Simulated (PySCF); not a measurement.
## C2H8OS2Si2: NMR shielding calculation

- system: C2H8OS2Si2, SMILES [SiH3]O[SiH]1SCCS1
- method: GIAO wB97X-D/ANO-RCC-VDZP NMR shielding, non-relativistic, gas phase (PySCF 2.14.0)

The geometry comes from this level: GFN2-xTB. It belongs to a series of runs on one base structure; here: wB97X-D/ANO-RCC-VDZP; guess huckel. Figures and captions count atoms from 1; the log counts them from 0 in places.

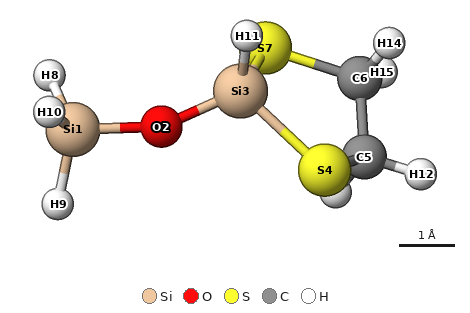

Fig. 1: The input geometry (ball-and-stick view, seen at a tilt; atoms are numbered from 1 in the order of the input).

### The input
```
{"job": {"kind": "nmr", "xc": "wB97X-D", "basis": "ANO-RCC-VDZP", "pop": true, "scf": {"guess": "huckel"}}, "charge": 0, "multiplicity": 1}
Si     3.270700    -0.575386    -0.119633
O      1.779654     0.071109    -0.283248
Si     0.415630     0.767224     0.171709
S     -0.942786     1.030274    -1.457511
C     -2.238207    -0.082582    -0.798187
C     -2.315943    -0.014730     0.709602
S     -0.723639    -0.492404     1.465603
H      3.313064    -1.246690     1.175424
H      3.373230    -1.484741    -1.253957
H      4.180736     0.563954    -0.183878
H      0.694976     2.046260     0.796347
H     -3.177579     0.241228    -1.245195
H     -2.010310    -1.095111    -1.132225
H     -2.561259     0.992650     1.046571
H     -3.062679    -0.713066     1.086665
```

The first line tells a small driver script what to run in PySCF; the rest is the geometry in Å.

Hardware: 1 CPU thread, shared host.

Launch command:
```bash
OMP_NUM_THREADS=1 python <driver script> task.json out
```

### The program's output
```
final grid: 123944 points
cycle   1  E = -1529.1180318014  dE = -7.017e-01  |g| = 2.798e+00  |ddm| = 5.793e+00
cycle   2  E = -1525.4713621367  dE =  3.647e+00  |g| = 3.584e+00  |ddm| = 6.364e+00
cycle   3  E = -1530.7874210410  dE = -5.316e+00  |g| = 7.480e-01  |ddm| = 5.585e+00
cycle   4  E = -1530.9586235408  dE = -1.712e-01  |g| = 2.289e-01  |ddm| = 1.028e+00
cycle   5  E = -1530.9733344552  dE = -1.471e-02  |g| = 6.615e-02  |ddm| = 3.389e-01
cycle   6  E = -1530.9747489837  dE = -1.415e-03  |g| = 1.512e-02  |ddm| = 1.064e-01
cycle   7  E = -1530.9748163864  dE = -6.740e-05  |g| = 4.974e-03  |ddm| = 2.448e-02
cycle   8  E = -1530.9748222376  dE = -5.851e-06  |g| = 2.320e-03  |ddm| = 6.460e-03
cycle   9  E = -1530.9748234844  dE = -1.247e-06  |g| = 6.293e-04  |ddm| = 3.467e-03
cycle  10  E = -1530.9748236239  dE = -1.395e-07  |g| = 1.222e-04  |ddm| = 1.178e-03
cycle  11  E = -1530.9748236329  dE = -9.010e-09  |g| = 3.109e-05  |ddm| = 4.002e-04
cycle  12  E = -1530.9748236337  dE = -8.190e-10  |g| = 1.227e-05  |ddm| = 1.194e-04
converged SCF energy = -1530.9748236337

GIAO shielding tensors (ppm)
atom      isotropic    diamagn.    paramagn.     s11        s22        s33       span
  0 Si     455.141     888.997    -433.855    421.029    423.354    521.041    100.012
  1 O      280.235     376.581     -96.346    245.933    292.731    302.043     56.110
  2 Si     403.356     890.790    -487.434    359.381    416.973    433.714     74.333
  3 S      633.827    1069.693    -435.866    514.899    633.226    753.355    238.456
  4 C      151.926     239.790     -87.864    124.856    159.203    171.719     46.863
  5 C      150.085     239.743     -89.659    115.475    158.928    175.852     60.376
  6 S      649.046    1070.807    -421.761    559.621    590.583    796.933    237.312
  7 H       26.727      30.509      -3.781     22.797     25.919     31.466      8.669
  8 H       26.682      30.152      -3.469     22.915     25.329     31.802      8.887
  9 H       26.675      29.144      -2.468     23.043     25.078     31.904      8.861
 10 H       25.661      30.962      -5.301     21.768     23.708     31.507      9.739
 11 H       29.015      28.447       0.568     22.506     27.339     37.200     14.694
 12 H       28.724      31.416      -2.692     23.534     26.762     35.876     12.342
 13 H       28.985      29.985      -0.999     23.427     27.144     36.385     12.957
 14 H       28.913      28.930      -0.017     22.018     27.276     37.445     15.427
```

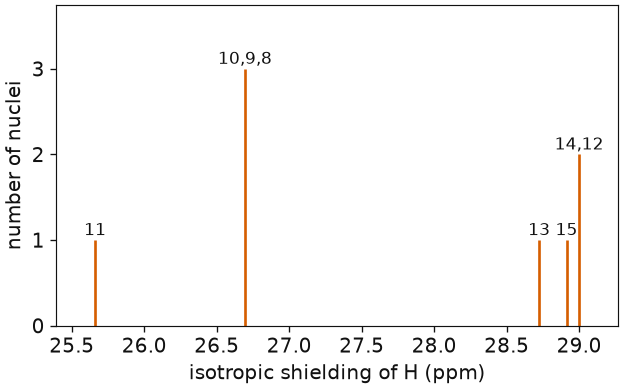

Fig. 2: Isotropic shieldings of the hydrogen nuclei in this fixed geometry, labelled by atom number; shielding grows to the right, so chemical shift grows to the left. The least shielded is H11 (25.7 ppm), the most shielded H12 (29.0 ppm).

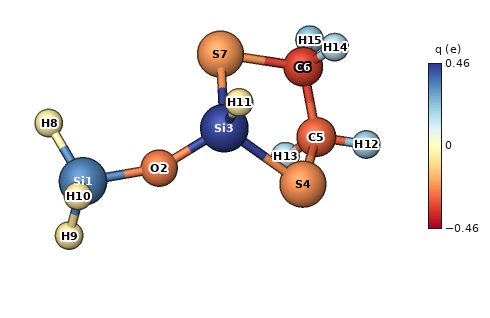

Fig. 3: ESP-fitted charges, as the colour of each atom (ball-and-stick view, seen at a tilt; atoms are numbered from 1 in the order of the input). By element: Si +0.34 to +0.44, O −0.25, S −0.22 to −0.21, C −0.34 to −0.29 and H −0.07 to +0.23 e.

### Key numbers

| quantity | value |
| --- | --- |
| outcome | converged |
| total energy | −1530.974824 hartree |
| HOMO | −8.74 eV |
| LUMO | 1.26 eV |
| dipole moment | 0.85 D |
| isotropic shielding, Si | 403.4 to 455.1 ppm |
| isotropic shielding, O | 280.2 ppm |
| isotropic shielding, S | 633.8 to 649.0 ppm |
| isotropic shielding, C | 150.1 to 151.9 ppm |
| isotropic shielding, H | 25.7 to 29.0 ppm |
| wall time | 66 s |
| peak memory | 0.84 GiB |

### Remarks

Settings chosen away from the usual ones: wB97X-D/ANO-RCC-VDZP; guess huckel.

Hardware: one thread of Arm Neoverse V1. The machine was shared with other jobs.
